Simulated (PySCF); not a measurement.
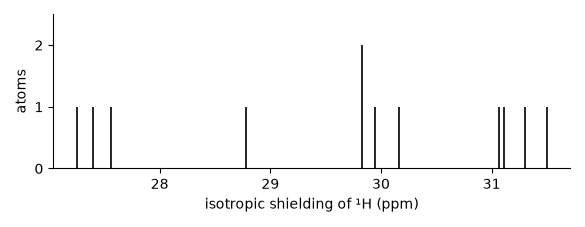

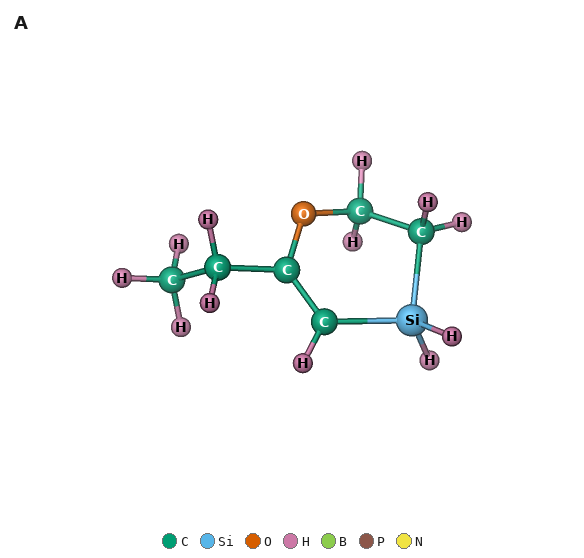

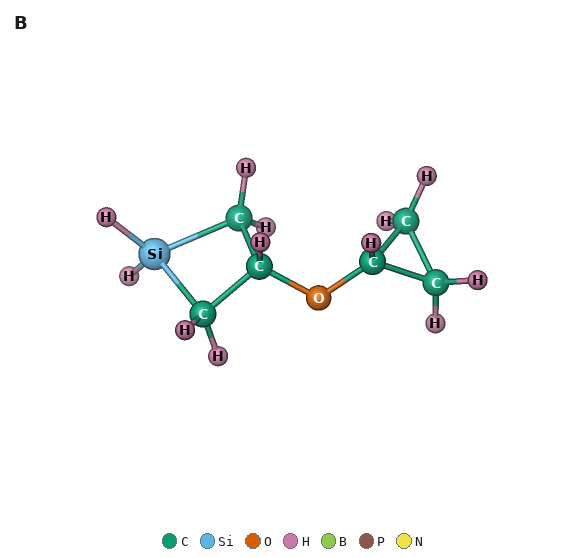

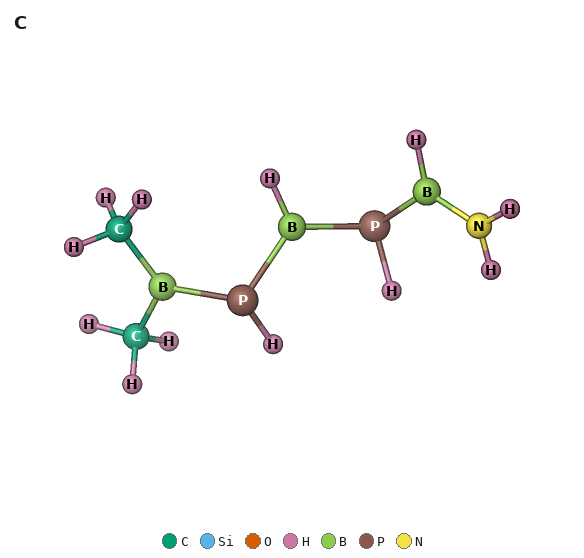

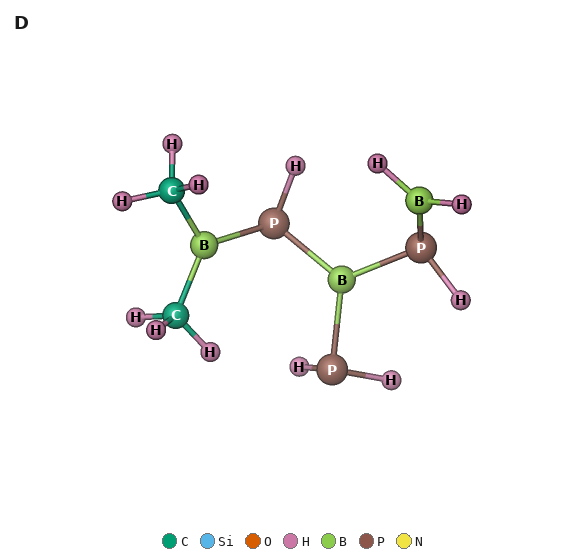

The sticks are computed shieldings of one of the molecules, for one fixed geometry (GFN2-xTB) with near-equal lines merged to their mean. Low shielding means a high chemical shift. Method: GIAO PBE0/pcSseg-1 NMR shielding, non-relativistic, gas phase (PySCF 2.14.0).

Match the spectrum to a structure.

B, `C1CC1OC1C[SiH2]C1`. Its 12 H atoms give lines at 27.25, 27.40, 27.56, 28.78, 29.83 (2 atoms), 29.95, 30.16, 31.07, 31.11, 31.30, 31.50 ppm.

The geometry is semi-empirical. Around B, P, Si such bond lengths and angles can be off by a tenth of an ångström or more and by several degrees, and values that hang on the shape move with them.

Cost: 4 timed runs behind this (PBE0/pcSseg-1 NMR shielding; inputs of 20 atoms) needed 28 to 41 s of wall time each, on one thread of Intel Xeon 6975P-C or Intel Xeon Platinum 8488C. The hosts were shared with other jobs, which can slow a run.
